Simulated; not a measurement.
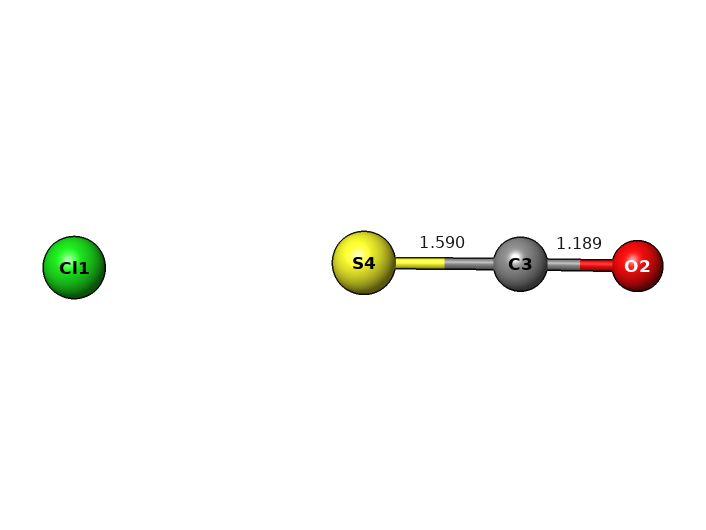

Bond lengths are marked in Å; every bond is drawn as one stick. State: charge −1, singlet. Computed geometry: PBE-D4/def2-SVPD optimisation. No frequency run is at hand to confirm it as a minimum.

Q: Which of the marked bonds are single, double, triple or aromatic?

A: O2–C3 double; C3–S4 double. This is one Lewis structure.

Q: Write the SMILES.

A: O=C=S.[Cl-]

Timing: the run behind this (4 atoms in its input) took 9 s of wall time on 2 threads of Arm Neoverse V2. The host was shared, so the time is rough. The program was a development build.
